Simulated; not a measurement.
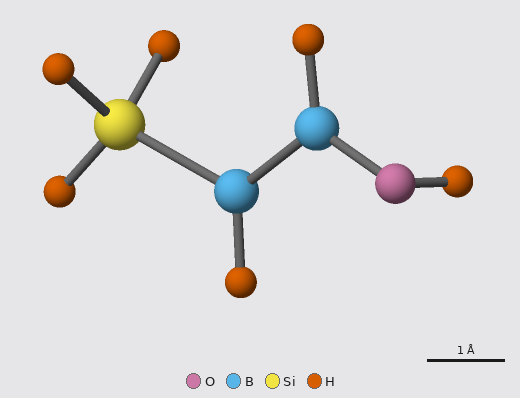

B2SiH6O (coarse preliminary run), before the relaxation. A ball-and-stick model, seen at a tilt.

The start comes from a force field.

Theory: RKS PBE-D4/def2-SVP.

Input
```yaml
crystal:
  periodic: [false, false, false]
  atoms:
    - {symbol: O, position_ang: [-1.034000, 2.088700, -1.250100]}
    - {symbol: B, position_ang: [-0.811900, 1.114000, -0.251300]}
    - {symbol: B, position_ang: [0.400900, 0.042700, -0.483300]}
    - {symbol: Si, position_ang: [0.877800, -1.292600, 0.875000]}
    - {symbol: H, position_ang: [-1.738700, 1.704600, -1.888000]}
    - {symbol: H, position_ang: [-1.464100, 1.086600, 0.730000]}
    - {symbol: H, position_ang: [1.120100, 0.093300, -1.443900]}
    - {symbol: H, position_ang: [-0.342900, -2.138300, 1.048900]}
    - {symbol: H, position_ang: [1.947100, -2.110100, 0.490600]}
    - {symbol: H, position_ang: [1.128800, -0.640300, 2.174900]}
basis:
  gaussian: {orbitals: def2-SVP}
hamiltonian: {xc: pbe, dispersion: d4}
relax: {f_tol: 0.03, max_steps: 200}
```

Run as
```bash
dft run in.yaml --threads 2 --pin off --events-out ev --progress --plain --max-ram 4352MiB
```

### What does the optimiser find from here?

After 14 accepted moves (15 points after the start) the energy has fallen by 157.3 kJ/mol. Largest force component: 1.8 eV/Å at the start, 0.011 eV/Å at the end. The line search rejected the trial step at point 14 of the run, counted from 0. O1 moves most after the best rigid fit: 1.21 Å. Largest moves by element: O 1.21 Å, H 1.15 Å, B 0.39 Å, Si 0.18 Å. Near-neighbour distances that change, for instance: Si4–H9 1.400 → 1.508 Å, B2–H6 1.179 → 1.238 Å, B3–Si4 1.964 → 2.022 Å, O1–H5 1.025 → 0.974 Å. Among the angles between lasting bonds that change: B3–Si4–H8 105.5° → 115.5°, O1–B2–B3 117.9° → 126.4°, B3–B2–H6 120.9° → 114.2°. Among other motions, groups turn about B2–B3 by about 90°, O1–B2 by about 90°, B3–Si4 by about 40°. Cost: 25 s on 2 threads of Arm Neoverse V1 (shared host).

History of the run:

```json
{"step": "0", "E − E(0), kJ/mol": "0.00", "largest force component, eV/Å": "1.7591", "note": ""}
{"step": "1", "E − E(0), kJ/mol": "-42.61", "largest force component, eV/Å": "1.3949", "note": ""}
{"step": "2", "E − E(0), kJ/mol": "-66.60", "largest force component, eV/Å": "1.4875", "note": ""}
{"step": "3", "E − E(0), kJ/mol": "-94.13", "largest force component, eV/Å": "1.4324", "note": ""}
{"step": "4", "E − E(0), kJ/mol": "-118.25", "largest force component, eV/Å": "1.4949", "note": ""}
{"step": "5", "E − E(0), kJ/mol": "-127.31", "largest force component, eV/Å": "0.6049", "note": ""}
{"step": "6", "E − E(0), kJ/mol": "-134.35", "largest force component, eV/Å": "0.2681", "note": ""}
{"step": "7", "E − E(0), kJ/mol": "-139.53", "largest force component, eV/Å": "0.4629", "note": ""}
{"step": "8", "E − E(0), kJ/mol": "-144.27", "largest force component, eV/Å": "0.8131", "note": ""}
{"step": "9", "E − E(0), kJ/mol": "-150.72", "largest force component, eV/Å": "0.3984", "note": ""}
{"step": "10", "E − E(0), kJ/mol": "-154.52", "largest force component, eV/Å": "0.4101", "note": ""}
{"step": "11", "E − E(0), kJ/mol": "-156.14", "largest force component, eV/Å": "0.1412", "note": ""}
{"step": "12", "E − E(0), kJ/mol": "-156.93", "largest force component, eV/Å": "0.0791", "note": ""}
{"step": "13", "E − E(0), kJ/mol": "-157.21", "largest force component, eV/Å": "0.0654", "note": ""}
{"step": "14", "E − E(0), kJ/mol": "-157.09", "largest force component, eV/Å": "0.1535", "note": "rejected"}
{"step": "15", "E − E(0), kJ/mol": "-157.33", "largest force component, eV/Å": "0.0113", "note": ""}
```

The structure at the end:

```xyz
10

O    -1.5935    1.0683   -1.5739
B    -0.7109    1.1705   -0.5385
B     0.6752    0.2645   -0.3241
Si    0.7610   -1.4121    0.8020
H    -2.3382    1.6908   -1.4892
H    -0.9256    1.9898    0.3644
H     1.7620    0.6850   -0.6904
H    -0.5441   -2.1470    0.9712
H     1.7913   -2.3933    0.3011
H     1.2058   -0.9679    2.1803
```

The end point in the same view:

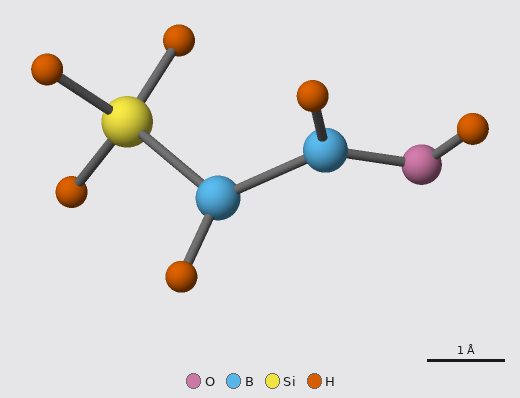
